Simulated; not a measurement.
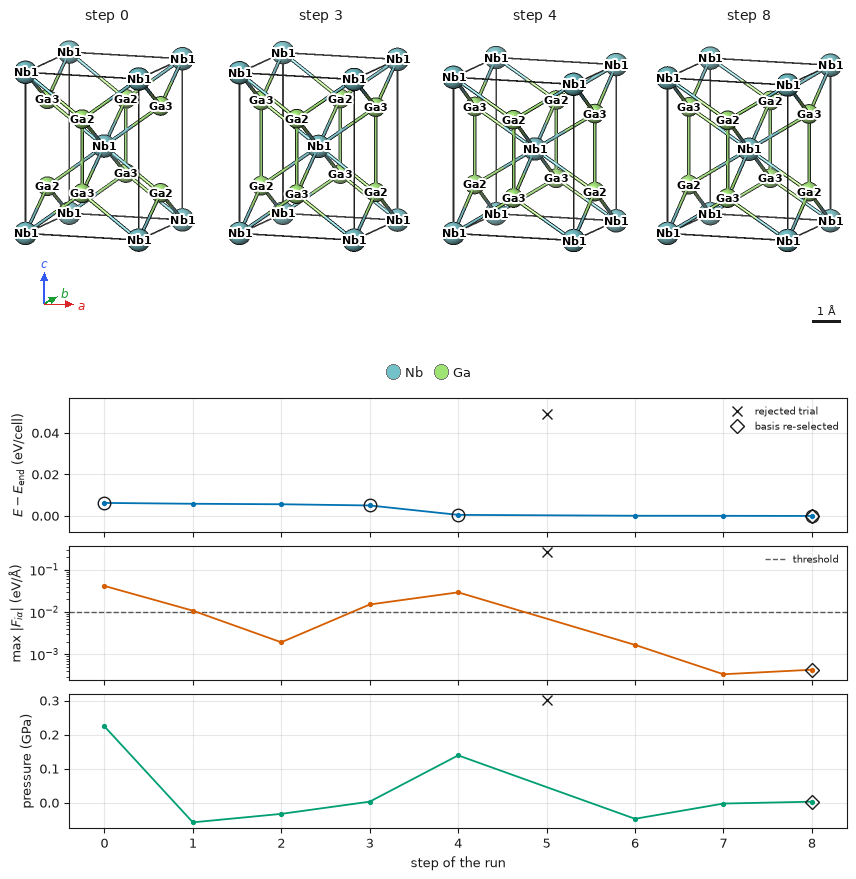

Frames of a relaxation of solid NbGa$_{2}$ (built on the marcasite type), marked on the history of the run. Style: ball-and-stick. Shown: the conventional cell (2 times the calculation's cell), slightly off an axis. Lengths and directions refer to the drawn axes.

Case: marcasite type (Pnnm, No. 58).

These are results of an electronic-structure code, DFT PBE, scalar-relativistic, plane waves, PAW, not measurements. Set-up: plane-wave cutoff 420 eV; k-point mesh 14 × 14 × 14; occupations gaussian; smearing width 0.1 eV; no spin polarisation; cell and atoms relaxed; force threshold 0.01 eV/Å; at most 80 steps.

Q: What happens along the run?

A: The energy falls by 6.3 meV per cell of the calculation in 6 accepted moves (8 points after the start). Largest force component: 0.042 eV/Å at the start, 0.00044 eV/Å at the end. The pressure goes from 0.22 to 0.00 GPa. The line search rejected the trial step at point 5 of the run, counted from 0. The SCF was repeated once at an unchanged geometry on a basis and grid sized afresh for the cell, which shifted the energy by 0.1 meV per cell of the calculation at most. The largest moves relative to the cell, 0.11 Å, are those of Ga2 and Ga3. Ga3 goes along −c. Nb stays in place. The drawn cell changes as follows: a 4.332 → 4.597 Å (+6.1 %), b 4.694 → 4.596 Å (−2.1 %), c 5.889 → 5.683 Å (−3.5 %); the volume changes by +0.3 %. Near-neighbour distances that change, for instance: Ga2–Ga3 3.178 → 2.841 Å, Ga2–Ga3 (another image) 2.711 → 2.842 Å, Nb1–Ga2 2.686 → 2.702 Å, Nb1–Ga2 (another image) 2.710 → 2.702 Å. Bond angles that change, for instance: Nb1–Ga2–Nb1 107.5° → 116.6°, Nb1–Ga2–Ga3 126.3° → 121.7°, Nb1–Ga2–Nb1 120.0° → 116.5°. The space group (tolerance 0.01 Å) goes from Immm (No. 71) to I4/mmm (No. 139). Energy changes below include the shifts from bases selected anew. From step 0 to 3: Ga atoms move most (0.03 Å), volume +0.3 %, energy −1.2 meV per cell of the calculation. From step 3 to 4: Ga atoms move most (0.09 Å), volume −0.2 %, energy −4.5 meV per cell of the calculation. From step 4 to 8: volume +0.1 %, energy −0.5 meV per cell of the calculation.

| step | E − E(0), meV/atom | largest force component, eV/Å | pressure, GPa | volume, Å³/atom | note |
| --- | --- | --- | --- | --- | --- |
| 0 | 0.00 | 0.0417 | 0.22 | 19.960 |  |
| 1 | -0.14 | 0.0108 | -0.06 | 20.026 |  |
| 2 | -0.22 | 0.0019 | -0.03 | 20.023 |  |
| 3 | -0.41 | 0.0152 | 0.00 | 20.022 |  |
| 4 | -1.92 | 0.0294 | 0.14 | 19.989 |  |
| 5 | 14.28 | 0.2646 | 0.30 | 19.942 | rejected |
| 6 | -2.06 | 0.0017 | -0.05 | 20.025 |  |
| 7 | -2.07 | 0.0003 | 0.00 | 20.016 |  |
| 8 | -2.09 | 0.0004 | 0.00 | 20.016 | same geometry, new basis |

The PBE cell relaxation behind this (3 atoms in its input) took 5.7 min of wall time on one thread of Arm Neoverse V1, with a peak memory of 0.74 GiB. Launch command: `dft run input.yaml --threads 1 --pin off --max-ram 2560MiB --backend cpu --events-out ev --progress --plain --runs-dir out`. The host was shared, and the program was a development build.
